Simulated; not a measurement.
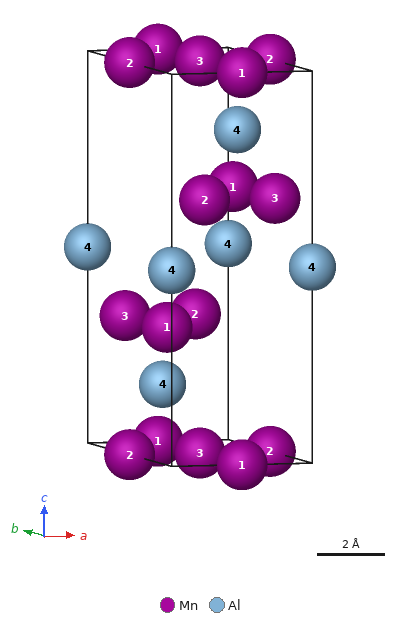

**Figure 1.** The input geometry (spheres-only view of the cell 3 times as large as that of the calculation, set on its symmetry axes, seen at an oblique angle; atoms are numbered from 1 in the order of the input).

**Run report: Mn$_{3}$Al, geometry relaxation (part 1 of 3)**

- system: Mn$_{3}$Al (R-3m, 4 atoms in the cell)
- method: DFT PBE, scalar-relativistic, plane waves, PAW, spin-polarised

The structure was made by a generator, so it may or may not be a known phase. Figures and captions count atoms from 1; the log counts them from 0 in places.

The input:
```yaml
crystal:
  lattice:
    - [2.13399887, 1.23206482, 4.02640917]
    - [-2.13399887, 1.23206482, 4.02640917]
    - [0.0, -2.46412964, 4.02640917]
  atoms:
    - { symbol: Mn, position: [0.5, 0.5, 0.0], spin: 4.0 }
    - { symbol: Mn, position: [0.0, 0.5, 0.5], spin: 4.0 }
    - { symbol: Mn, position: [0.5, 0.0, 0.5], spin: 4.0 }
    - { symbol: Al, position: [0.5, 0.5, 0.5] }
basis:
  ecutwfc: 420
kpoints:
  mp_grid: { grid: [6, 6, 6] }
hamiltonian:
  xc: pbe
scf:
  occupations: { method: gaussian, width: 0.1 }
  lower_state_search: "off"
output:
  forces: true
  stress: true
  eigenvalues: true
  populations: true
magnetization:
  spin_polarized: true
relax:
  adjacent_minimum: "off"
  f_tol: 0.04
  max_steps: 70
  cell: { stress_tol: 0.4 }
```

Run on 1 thread of Arm Neoverse V2, 256 GiB of memory available, shared host.

Command:
```bash
dft run input.yaml --threads 1 --pin off --max-ram 2560MiB --backend cpu --events-out ev --progress --plain --runs-dir out
```

The program's output:
```
Engine: dft, aarch64-unknown-linux-gnu
Pseudopotentials: kind: paw
Pseudopotential: Mn, paw, valence charge 15, recommended cutoff 420 eV (normal), Mn.paw
Pseudopotential: Al, paw, valence charge 3, recommended cutoff 420 eV (normal), Al.paw
Functional definition: PBE
  parameter kappa = 0.804
  parameter beta = 0.06672455060314922
  exchange = pbe_x(kappa = kappa, mu = beta*pi^2/3)
  correlation = pbe_c(beta = beta)
Crystal: 4 atoms, lattice volume = 63.518 Å³
Basis set: ecut = 420 eV, 1231 PW (Γ), exchange–correlation on 64×64×64 points (8 copies of the dense FFT grid, shifted against one another)
Bands: 36, of which v1, the nominal top of the filled ones, is band 24 counted from 1 (23 counted from 0)
Symmetry: 12 space group operations
Space group: R-3m (ITA 166), of the structure as read, at distance tolerance 4.0e-5 Å
Magnetic group: BNS 166.97 (UNI 1327), of the structure as read, at distance tolerance 4.0e-5 Å
k-points: 32 of 216
Non-local potential: Mn, projectors of the file, l = 0: 3, l = 1: 2, l = 2: 3, l = 3: 1
Non-local potential: Al, projectors of the file, l = 0: 2, l = 1: 2, l = 2: 1
PAW form: soft (Blöchl's): semilocal exchange-correlation on the pseudo side does not see the compensation charge
PAW one-centre angular grid: Mn, 590 points (default); XC on 64 Gauss nodes
PAW one-centre angular grid: Al, 110 points (default); XC on 64 Gauss nodes
Initial density: superposition of atomic densities (chi_scale 0.1, normalization cell)
Starting moments: Σ|m| = 12 μB on 3 of 4 sites
Initial wavefunctions: pseudopotential atomic-orbital guess
Functional: x = pbe(κ = 0.804, μ = 0.2195149727645171), c = pbe(β = 0.06672455060314922)
SCF iter   1: F=—  HF=-12227.576338 eV  |F-HF|=—  |Δ(HF+E_count)|=         —  Δρ=1.20e-1 (↑3.18e-2 ↓1.20e-1)  dr2=1.40e1  dr2_m=2.69e0  M=8.997 μB ∫|m|=9.121 μB  β_m=0.30  ethr=3.10e-3  ⟨swp⟩=5.9  Hψ=9364  notcnv=0  defer=2
preconditioner: auto → Kerker (q_TF=auto, 2.604 Å⁻¹)  [metal: Δε(μ)=0.008 eV  Ē_g=7.351 eV  σ=0.100 eV  W_gap=0.04  n_scr=14 (ndim 8)  ℏωp=22.8 eV  f_vac=0.000  D(μ)=3.83/eV (n_scr^D=34)]
spin=Collinear: Kerker preconditioning applied to the charge; magnetization (m = ρ↑ − ρ↓) channel mixes plain (no charge-response kernel on spin).
SCF iter   2: F=—  HF=-12226.042119 eV  |F-HF|=—  |Δ(HF+E_count)|=    1.53e0  Δρ=9.67e-2 (↑8.26e-2 ↓9.67e-2)  dr2=3.87e0  dr2_m=4.36e0  M=8.294 μB ∫|m|=8.506 μB  β_m=0.30  ethr=3.10e-3  ⟨swp⟩=3.1  Hψ=4648  notcnv=0  defer=184
Mixer restart at iter 2: flushing history
spin-set hold released at iteration 2 (the charge has settled, or the pull on large starting moments outlasts its swing): the magnetisation degrees of freedom join the quasi-Newton model from the next iteration; the mixer history was flushed
SCF iter   3: F=—  HF=-12226.136917 eV  |F-HF|=—  |Δ(HF+E_count)|=   9.48e-2  Δρ=9.42e-2 (↑9.42e-2 ↓8.72e-2)  dr2=2.05e0  dr2_m=4.53e0  M=7.179 μB ∫|m|=7.455 μB  β_m=0.61  ethr=3.10e-3  ⟨swp⟩=1.7  Hψ=2369  notcnv=0  defer=184
SCF iter   4: F=—  HF=-12227.131891 eV  |F-HF|=—  |Δ(HF+E_count)|=   9.95e-1  Δρ=6.86e-2 (↑5.30e-2 ↓6.86e-2)  dr2=7.97e-1  dr2_m=2.07e0  M=4.812 μB ∫|m|=5.157 μB  β_m=0.39  ethr=3.10e-3  ⟨swp⟩=2.8  Hψ=4305  notcnv=0  defer=181
SCF iter   5: F=—  HF=-12227.826196 eV  |F-HF|=—  |Δ(HF+E_count)|=   6.94e-1  Δρ=4.00e-2 (↑4.00e-2 ↓2.87e-2)  dr2=1.02e-1  dr2_m=6.59e-1  M=2.880 μB ∫|m|=3.188 μB  β_m=0.67  ethr=1.66e-3  ⟨swp⟩=2.4  Hψ=3566  notcnv=0  defer=182
SCF iter   6: F=—  HF=-12228.099959 eV  |F-HF|=—  |Δ(HF+E_count)|=   2.74e-1  Δρ=1.64e-2 (↑1.64e-2 ↓1.24e-2)  dr2=1.92e-2  dr2_m=1.06e-1  M=1.485 μB ∫|m|=1.655 μB  β_m=0.84  ethr=2.14e-4  ⟨swp⟩=2.3  Hψ=4028  notcnv=0  defer=194
SCF iter   7: F=—  HF=-12228.171194 eV  |F-HF|=—  |Δ(HF+E_count)|=   7.12e-2  Δρ=8.02e-3 (↑3.99e-3 ↓8.02e-3)  dr2=3.03e-2  dr2_m=1.83e-2  M=0.733 μB ∫|m|=0.796 μB  β_m=0.86  ethr=4.01e-5  ⟨swp⟩=2.3  Hψ=4653  notcnv=0  defer=216
SCF iter   8: F=—  HF=-12228.176186 eV  |F-HF|=—  |Δ(HF+E_count)|=   4.99e-3  Δρ=3.44e-3 (↑3.44e-3 ↓1.44e-3)  dr2=3.90e-3  dr2_m=2.63e-3  M=0.950 μB ∫|m|=0.995 μB  β_m=0.91  ethr=4.01e-5  ⟨swp⟩=2.2  Hψ=3442  notcnv=0  defer=217
SCF iter   9: F=—  HF=-12228.176972 eV  |F-HF|=—  |Δ(HF+E_count)|=   7.87e-4  Δρ=1.21e-3 (↑1.15e-3 ↓1.21e-3)  dr2=1.99e-4  dr2_m=7.40e-4  M=0.864 μB ∫|m|=0.904 μB  β_m=0.96  ethr=8.12e-6  ⟨swp⟩=2.1  Hψ=2893  notcnv=0  defer=217
SCF iter  10: F=—  HF=-12228.177593 eV  |F-HF|=—  |Δ(HF+E_count)|=   6.21e-4  Δρ=6.84e-4 (↑6.84e-4 ↓6.69e-4)  dr2=1.04e-4  dr2_m=2.53e-4  M=0.782 μB ∫|m|=0.817 μB  β_m=0.98  ethr=4.15e-7  ⟨swp⟩=2.1  Hψ=3606  notcnv=0  defer=217
SCF iter  11: F=—  HF=-12228.178184 eV  |F-HF|=—  |Δ(HF+E_count)|=   5.91e-4  Δρ=5.44e-4 (↑3.70e-4 ↓5.44e-4)  dr2=4.54e-5  dr2_m=1.05e-4  M=0.696 μB ∫|m|=0.727 μB  β_m=0.99  ethr=2.16e-7  ⟨swp⟩=2.6  Hψ=3816  notcnv=0  defer=217
SCF iter  12: F=—  HF=-12228.178702 eV  |F-HF|=—  |Δ(HF+E_count)|=   5.18e-4  Δρ=4.50e-4 (↑4.50e-4 ↓3.46e-4)  dr2=1.23e-5  dr2_m=8.84e-5  M=0.591 μB ∫|m|=0.618 μB  β_m=0.62  ethr=9.46e-8  ⟨swp⟩=3.0  Hψ=4094  notcnv=0  defer=217
SCF iter  13: F=—  HF=-12228.179499 eV  |F-HF|=—  |Δ(HF+E_count)|=   7.97e-4  Δρ=5.20e-4 (↑5.20e-4 ↓3.83e-4)  dr2=2.28e-5  dr2_m=1.11e-4  M=0.424 μB ∫|m|=0.446 μB  β_m=0.99  ethr=2.56e-8  ⟨swp⟩=3.2  Hψ=4609  notcnv=0  defer=217
SCF iter  14: F=—  HF=-12228.180183 eV  |F-HF|=—  |Δ(HF+E_count)|=   6.84e-4  Δρ=5.34e-4 (↑5.34e-4 ↓3.90e-4)  dr2=3.28e-5  dr2_m=1.16e-4  M=0.286 μB ∫|m|=0.302 μB  β_m=1.00  ethr=2.56e-8  ⟨swp⟩=3.1  Hψ=4440  notcnv=0  defer=217
SCF iter  15: F=—  HF=-12228.180773 eV  |F-HF|=—  |Δ(HF+E_count)|=   5.90e-4  Δρ=3.48e-4 (↑3.01e-4 ↓3.48e-4)  dr2=3.54e-5  dr2_m=5.50e-5  M=0.141 μB ∫|m|=0.150 μB  β_m=1.00  ethr=2.56e-8  ⟨swp⟩=3.1  Hψ=4544  notcnv=0  defer=217
SCF iter  16: F=—  HF=-12228.180621 eV  |F-HF|=—  |Δ(HF+E_count)|=   1.52e-4  Δρ=4.97e-4 (↑4.97e-4 ↓3.99e-4)  dr2=1.04e-4  dr2_m=9.37e-5  M=0.187 μB ∫|m|=0.197 μB  β_m=0.25  ethr=2.56e-8  ⟨swp⟩=3.0  Hψ=4284  notcnv=0  defer=217
SCF iter  17: F=—  HF=-12228.180891 eV  |F-HF|=—  |Δ(HF+E_count)|=   2.70e-4  Δρ=2.08e-4 (↑1.95e-4 ↓2.08e-4)  dr2=5.56e-6  dr2_m=2.21e-5  M=0.099 μB ∫|m|=0.105 μB  β_m=0.26  ethr=2.56e-8  ⟨swp⟩=3.0  Hψ=4389  notcnv=0  defer=217
SCF iter  18: F=—  HF=-12228.180959 eV  |F-HF|=—  |Δ(HF+E_count)|=   6.88e-5  Δρ=2.01e-4 (↑1.97e-4 ↓2.01e-4)  dr2=1.69e-5  dr2_m=1.92e-5  M=-0.044 μB ∫|m|=0.047 μB  β_m=0.76  ethr=1.16e-8  ⟨swp⟩=4.0  Hψ=5441  notcnv=0  defer=217
SCF iter  19: F=—  HF=-12228.180988 eV  |F-HF|=—  |Δ(HF+E_count)|=   2.84e-5  Δρ=1.27e-4 (↑1.27e-4 ↓6.00e-5)  dr2=7.16e-6  dr2_m=4.26e-6  M=0.039 μB ∫|m|=0.041 μB  β_m=0.88  ethr=1.16e-8  ⟨swp⟩=3.1  Hψ=4568  notcnv=0  defer=214
SCF iter  20: F=—  HF=-12228.180972 eV  |F-HF|=—  |Δ(HF+E_count)|=   1.61e-5  Δρ=1.33e-4 (↑1.33e-4 ↓1.29e-4)  dr2=4.26e-6  dr2_m=8.95e-6  M=0.053 μB ∫|m|=0.056 μB  β_m=0.88  ethr=1.16e-8  ⟨swp⟩=2.1  Hψ=3363  notcnv=0  defer=214
SCF iter  21: F=—  HF=-12228.180995 eV  |F-HF|=—  |Δ(HF+E_count)|=   2.30e-5  Δρ=7.39e-5 (↑7.39e-5 ↓6.87e-5)  dr2=1.27e-6  dr2_m=2.57e-6  M=0.029 μB ∫|m|=0.030 μB  β_m=0.65  ethr=8.87e-9  ⟨swp⟩=2.8  Hψ=3826  notcnv=0  defer=214
SCF iter  22: F=—  HF=-12228.181003 eV  |F-HF|=—  |Δ(HF+E_count)|=   8.79e-6  Δρ=2.33e-5 (↑1.91e-5 ↓2.33e-5)  dr2=7.19e-8  dr2_m=2.28e-7  M=0.008 μB ∫|m|=0.009 μB  β_m=0.80  ethr=2.08e-10  ⟨swp⟩=9.5  Hψ=13173  notcnv=0
iter 23 did not close the SCF: its close was put off for a magnetic moment that had not settled (scf_convergence_deferred on its scf_iter line)
SCF iter  23: F=-12228.181004 eV  HF=-12228.181004 eV  |F-HF|=1.61e-9  |Δ(HF+E_count)|=   8.05e-7  Δρ=5.49e-6 (↑2.29e-6 ↓5.49e-6)  dr2=7.54e-9  dr2_m=6.90e-9  M=0.001 μB ∫|m|=0.001 μB  β_m=0.90  ethr=1.50e-10  ⟨swp⟩=6.2  Hψ=9783  notcnv=0
iter 24 did not close the SCF: its close was put off for a magnetic moment that had not settled (scf_convergence_deferred on its scf_iter line)
SCF iter  24: F=-12228.181004 eV  HF=-12228.181004 eV  |F-HF|=2.00e-11  |Δ(HF+E_count)|=   2.19e-8  Δρ=9.92e-7 (↑5.44e-7 ↓9.92e-7)  dr2=5.55e-10  dr2_m=1.85e-10  M=0.000 μB ∫|m|=0.000 μB  β_m=0.95  ethr=1.57e-11  ⟨swp⟩=2.0  Hψ=7770  notcnv=0
SCF iter  25: F=-12228.181004 eV  HF=-12228.181004 eV  |F-HF|=1.09e-11  |Δ(HF+E_count)|=  2.84e-10  Δρ=4.38e-7 (↑4.38e-7 ↓2.79e-7)  dr2=9.76e-11  dr2_m=4.06e-11  M=0.000 μB ∫|m|=0.000 μB  ethr=1.16e-12  ⟨swp⟩=1.2  Hψ=5731  notcnv=0
WARN: the starting moments were not kept: the SCF closed with an absolute magnetisation of 9.2e-5 μB, where they sum to 12 μB in size (3 sites). That is at most 0.1 of that sum. Measured as dr2_m measures the in/out step, that magnetisation stands 3.7e-9 eV from none, at or under the dr2_threshold of 1.0e-7 eV: it is no larger than a step whose dr2_m would equal this threshold. The system may hold no moment; this SCF shows only that its start led to no more than that. To try another start: raise the starting moments (crystal.atoms[].spin, magnetization.per_species, magnetization.initial_magnetization, or on a non-collinear deck that types none of these the spinor_matrix: blocks that start its atoms; where the total moment is fixed, keep their sum and leave initial_magnetization as it is; typed ones take the place of any that the run laid by itself, positive ones on a crystal's lanthanoids without a Hubbard term where scf.initial_density.shell_occupations: [] is typed) or, if the notice of its spin-set hold's release reads "site moments contracting" or "site moments show no strong build", lengthen the hold (scf.mixing.spin_hold: { on: { confirm: 4 } }). Each may lead to a state that holds a moment. A second SCF, from the converged charge density, with the starting moments and any scf.initial_density.shell_occupations laid on it anew, would have followed, and was not run: the deck does not ask for one (magnetization.retry_lost_moments is false, the default). To let it run, set magnetization.retry_lost_moments: true and run the deck again, where that key's refused combinations let it; where memory then withholds it, that run's warning says so.
SCF 1 converged in 25 iterations: F = -12228.181004 eV  dr2 = 9.76e-11
  greatest PAW one-centre occupation: 1.000 electrons in one spin orbital (limit 2), on the Mn atom at site 1 (counted from 0), in its partial waves of l = 1
relax step   1: F+E_penalty+E_count = -12228.18100422 eV  Δ(F+E_penalty+E_count) = +0.000e0 eV  max|allowed force component| = 1.746e-28 eV/Å  Δτ_max = 0.0000 Å  P = +19.963 GPa  Ω = 63.518 Å³  (25 SCF iters, dr2 threshold 1.00e-7 eV, accepted)
Crystal: 4 atoms, lattice volume = 68.443 Å³
Basis set: ecut = 420 eV, 1347 PW (Γ), exchange–correlation on 64×64×64 points (8 copies of the dense FFT grid, shifted against one another)
Initial density: handed on by an earlier stage of this run
Starting moments: Σ|m| = 12 μB on 3 of 4 sites; this step starts from the density that it was given
Initial wavefunctions: those handed on with the density
iter 1 solved again at ethr=1.36e-4 eV; its pass at ethr=3.10e-3 eV (dr2=6.51e-2 eV) is discarded
```

Time and hardware: the PBE cell relaxation behind this (4 atoms in its input) took 1.9 min on one thread of Arm Neoverse V2. The machine was shared with other jobs. The program was a development build.
